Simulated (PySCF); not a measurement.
# One shape, several levels: CH2FI (fluoroiodomethane)

Aim: a comparison of 4 runs (PBE/def2-SVP, SVWN5/def2-SVP, r2SCAN/def2-SVP, CCSD(T)/def2-SVP) of CH2FI (fluoroiodomethane). The job is set up through a Python script.

Program for the calculation: PySCF 2.14.0.

2 further runs of the same task are left out: 2 set aside as unsound or not needed.

**1. The system as given**

CH2FI has 5 atoms, charge 0, and is taken as a singlet. As SMILES, `FCI`. One bond was lengthened or shortened from a relaxed shape.

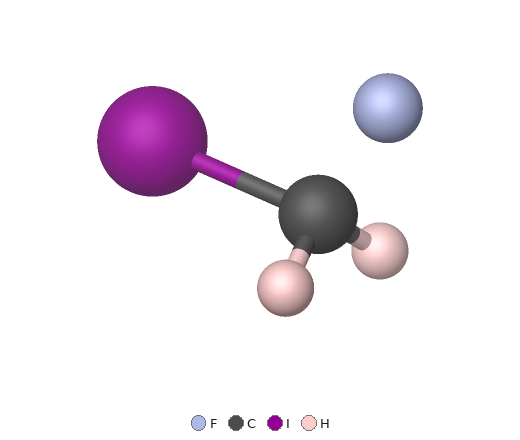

The structure, seen from a chosen angle (fluorine light blue, carbon dark grey, iodine purple, hydrogen pink).

**2. A single-point energy at PBE/def2-SVP (core potential) (run 1)**

Contents of mol.xyz:

```xyz
5
CH2FI
F      1.351692     0.834679    -0.217345
C      0.160600    -0.114100     0.103400
I     -1.632300     0.547900    -0.864200
H      0.368100    -1.112000    -0.277200
H     -0.042700    -0.106200     1.172200
```

Contents of run.py:

```python
from pyscf import gto, dft

mol = gto.M(
    atom='mol.xyz',
    basis='def2-svp',
    max_memory=1860,
    verbose=3,
    ecp={'I': 'def2-svp'},
)

mf = dft.RKS(mol, xc='pbe')
mf.grids.level = 5
mf.conv_tol = 1e-10
mf.kernel()
if not mf.converged:
    mf = mf.newton().run(mf.mo_coeff, mf.mo_occ)

e_final = mf.e_tot
print('E = %.10f Eh' % e_final)
```

On the command line:

```console
$ OMP_NUM_THREADS=1 python run.py
```

The log of the run:

```text
converged SCF energy = -436.548108422291
E = -436.5481084223 Eh
```

Wall time 11 s (1 thread of Arm Neoverse V1, shared host); peak memory 0.33 GiB.

**3. A single-point energy at SVWN5/def2-SVP (core potential) (run 2)**

mol.xyz is that of step 2.

Contents of input.py:

```python
from pyscf import gto, dft

system = gto.M(
    atom='mol.xyz',
    spin=0,
    basis='def2-svp',
    max_memory=1860,
    charge=0,
    verbose=3,
    ecp={'I': 'def2-svp'},
)

mf = dft.RKS(system, xc='svwn')
mf.conv_tol = 1e-10
mf.grids.level = 5
mf.kernel()
if not mf.converged:
    mf = mf.newton().run(mf.mo_coeff, mf.mo_occ)

e_final = mf.e_tot
print(f'total energy: {e_final:.8f} hartree')
```

On the command line:

```console
$ OMP_NUM_THREADS=1 python input.py
```

The log of the run:

```text
converged SCF energy = -435.290271995767
total energy: -435.29027200 hartree
```

Wall time 6.9 s (1 thread of Arm Neoverse V1, shared host); peak memory 0.23 GiB.

Run 3 isn't shown in full; the table further down has it.

**4. The energy at CCSD(T)/def2-SVP (core potential) (run 4)**

Contents of calc.py:

```python
from pyscf import gto, scf, cc

mol = gto.Mole()
mol.atom = '''
F        1.351692       0.834679      -0.217345
C        0.160600      -0.114100       0.103400
I       -1.632300       0.547900      -0.864200
H        0.368100      -1.112000      -0.277200
H       -0.042700      -0.106200       1.172200
'''
mol.ecp = {'I': 'def2-svp'}
mol.charge = 0
mol.max_memory = 1860
mol.verbose = 3
mol.basis = 'def2-svp'
mol.build()

mf = scf.RHF(mol)
mf.conv_tol = 1e-10
mf.kernel()
if not mf.converged:
    mf = mf.newton().run(mf.mo_coeff, mf.mo_occ)

mycc = cc.CCSD(mf, frozen=6)
mycc.kernel()
e_t = mycc.ccsd_t()
energy = mycc.e_tot + e_t
print('E(%s) = %.9f' % ('CCSD(T)', energy))
```

On the command line:

```console
$ OMP_NUM_THREADS=1 python calc.py
```

The log of the run:

```text
converged SCF energy = -434.962607226657
E(CCSD) = -435.4369199699199  E_corr = -0.474312743262977
CCSD(T) correction = -0.0118268782113668
E(CCSD(T)) = -435.448746848
```

Wall time 13 s (1 thread of Arm Neoverse V1, shared host); peak memory 0.23 GiB.

**5. The series**

```tsv
run	level	integration grid	frozen core orbitals	energy (Eh)	dipole moment (D) of the reference	HOMO energy (eV)	LUMO energy (eV)	wall time
1	PBE/def2-SVP (core potential)	5	–	-436.548108	1.95	-6.46	-2.12	11 s
2	SVWN5/def2-SVP (core potential)	5	–	-435.290272	2.00	-6.60	-2.30	6.9 s
3	r2SCAN/def2-SVP (core potential)	5	–	-436.752745	2.11	-6.83	-2.02	20 s
4	CCSD(T)/def2-SVP (core potential)	–	6	-435.448747	2.58	-10.41	2.30	13 s
```

**6. Results**

| quantity | value |
| --- | --- |
| run 4: total energy | -435.44875 Eh |
| run 4: dipole moment (Hartree–Fock density) | 2.58 D |
| run 4: HOMO energy (Hartree–Fock orbitals) | -10.41 eV |
| run 4: LUMO energy (Hartree–Fock orbitals) | 2.30 eV |
| run 4: HOMO–LUMO gap (Hartree–Fock orbitals) | 12.71 eV |
| run 4: correlation energy (6 core orbitals frozen) | -486.1 mEh |
| run 4: (T) correction | -11.83 mEh |
| run 4: T1 diagnostic | 0.010 |

**Reading.** Over runs 1, 2, 3 the dipole moment (its size) runs from 1.95 D (PBE/def2-SVP) to 2.11 D (r2SCAN/def2-SVP). Over runs 1, 2, 3 the HOMO–LUMO gap runs from 4.29 eV (SVWN5/def2-SVP) to 4.81 eV (r2SCAN/def2-SVP). Totals of different functionals can't be ranked against each other. All runs together took 51 s, the longest 20 s.
